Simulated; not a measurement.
# NaPSe3: what a guessed cell relaxes into

Where does this trial cell of NaPSe3 go when cell and atoms are let free?

Method: DFT PBE, scalar-relativistic, plane waves, PAW.

1 further run of the same task is left out (it didn't finish).

## Step 1: The structure to begin with

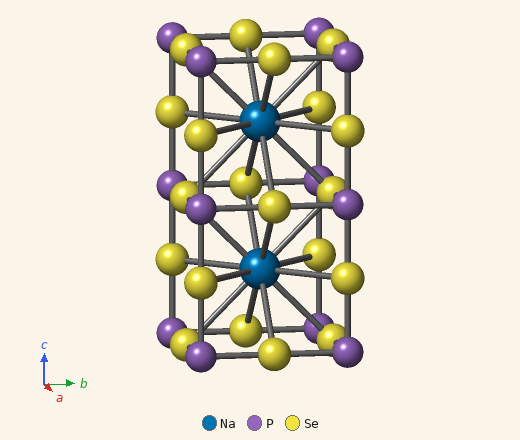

The starting structure, seen slightly off an axis (sodium blue, phosphorus purple, selenium yellow). 1×1×2 cells are drawn. Atoms on the faces are drawn again on the opposite ones.

Coordinates:

```cif
data_structure
_symmetry_space_group_name_H-M 'P 1'
_symmetry_Int_Tables_number 1
_cell_length_a 4.7386
_cell_length_b 4.7386
_cell_length_c 4.7386
_cell_angle_alpha 90.000
_cell_angle_beta 90.000
_cell_angle_gamma 90.000
_cell_volume 106.40
loop_
_atom_site_label
_atom_site_type_symbol
_atom_site_fract_x
_atom_site_fract_y
_atom_site_fract_z
_atom_site_occupancy
Na1 Na 0.50000 0.50000 0.50000 1
P1 P 0.00000 0.00000 0.00000 1
Se1 Se 0.50000 0.00000 0.00000 1
Se2 Se 0.00000 0.50000 0.00000 1
Se3 Se 0.00000 0.00000 0.50000 1
```

A structure generator made this guess: species swapped into a database cell of KFeF3 (Pm-3m, No. 221), with Na on the K sites, P on the Fe sites and Se on the F sites. The dimensions are guesses.

## Step 2: Probe: one point on a coarse mesh

File input.yaml:

```yaml
crystal:
  lattice:
    - [4.73862038, 0.0, 0.0]
    - [0.0, 4.73862038, 0.0]
    - [0.0, 0.0, 4.73862038]
  atoms:
    - { symbol: Na, position: [0.5, 0.5, 0.5] }
    - { symbol: P, position: [0.0, 0.0, 0.0] }
    - { symbol: Se, position: [0.5, 0.0, 0.0] }
    - { symbol: Se, position: [0.0, 0.5, 0.0] }
    - { symbol: Se, position: [0.0, 0.0, 0.5] }
basis:
  ecutwfc: 420
kpoints:
  mp_grid: { grid: [4, 4, 4] }
hamiltonian:
  xc: pbe
scf:
  occupations: { method: gaussian, width: 0.1 }
  lower_state_search: "off"
output:
  forces: true
  stress: true
  eigenvalues: true
```

The run is started by

```bash
$ dft run input.yaml --threads 1 --pin off --max-ram 2048MiB --backend cpu --events-out ev --progress --plain --runs-dir out
```

Standard output (excerpt; [...] marks lines left out):

```text
Warning: RAYON_NUM_THREADS=1 ignored (pool sized by the plan → 1); use --threads N
[...]
Pseudopotentials: kind: paw
Pseudopotential: Na, paw, valence charge 9, recommended cutoff 420 eV (normal), Na.paw
Pseudopotential: P, paw, valence charge 5, recommended cutoff 420 eV (normal), P.paw
Pseudopotential: Se, paw, valence charge 16, recommended cutoff 420 eV (normal), Se.paw
Functional definition: PBE
[...]
Crystal: 5 atoms, lattice volume = 106.403 Å³
Basis set: ecut = 420 eV, 2103 PW (Γ), exchange–correlation on 64×64×64 points (8 copies of the dense FFT grid, shifted against one another)
Bands: 38, of which v1, the nominal top of the filled ones, is band 31 counted from 1 (30 counted from 0)
Symmetry: 48 space group operations
[...]
SCF converged after 7 iterations
Free energy (F): -18648.874415 eV
[...]
E sigma→0 (E₀):  -18648.849705 eV
Entropy (-TS):   -0.049421 eV (-9.884 meV/atom)
Fermi energy:    7.824529 eV
[...]
--- Forces (eV/Å), atoms counted from 1 ---
  atom   1  Na     0.00000000     0.00000000     0.00000000
  atom   2  P     -0.00000000     0.00000000    -0.00000000
  atom   3  Se     0.00000000    -0.00000000     0.00000000
  atom   4  Se     0.00000000     0.00000000    -0.00000000
  atom   5  Se     0.00000000     0.00000000     0.00000000
[...]
--- Stress (GPa, compression-positive) ---
        7.924332       0.000000       0.000000
        0.000000       7.924332       0.000000
        0.000000       0.000000       7.924332
  P = ⅓ Tr σ = 7.9243 GPa (79.243 kbar)
--- Band table (eV; the first three rows and the last of 10) ---
[...]
```

It took 4.9 s on 1 thread of Arm Neoverse N1, shared host; peak memory 0.35 GiB.

Read-out: pressure 7.9 GPa, largest force 0.00 eV/Å, gap on this mesh none (metal). A guess like this is first relaxed loosely on the coarse mesh.

[end of part 1 of 3]
